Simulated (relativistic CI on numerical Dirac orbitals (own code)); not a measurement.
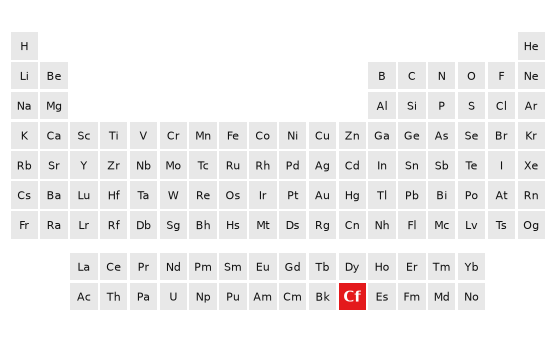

*The place of californium in the periodic table.*

**Cf⁺: relativistic CI calculation**

System: Cf⁺.
Method: Dirac-Coulomb-Breit CI, KLI orbitals optimised for each configuration, model QED (radiative potential, 1s self-energy scaled to tabulated hydrogen-like ionisation energies), numerical settings as typed (relativistic CI on numerical Dirac orbitals, in-house).

What the run reported:

- outcome: refused by the program
- hardware: 1 CPU thread, shared host

What went wrong:

The input is odd on purpose: configuration. The program refused the input; the driver noted: a configuration is listed twice.

Input:
```
atom Cf  Z=98  charge=1  electrons=97
nucleus A=251  rms_radius_fm=5.8435
hamiltonian dirac-coulomb  breit=on  qed=on  c_scale=1
orbitals kli  potential=per-configuration
slater_scale 1
correlation none
mixing on
grid step=0.0125 r_max=161.8
scf mixing=0.4 start=green max_iterations=80 tolerance=2e-08 node_fill=0.05
configurations
  [Rn] 5f10 7s
  [Rn] 5f9 7s2
  [Rn] 5f11
  [Rn] 5f10 7s
end
```

The run was one of a batch that the task file lists, launched with:
```bash
python <driver script> task.json out
```

The program writes its results to a structured record and prints no log; tables and figures of this report are taken from that record.
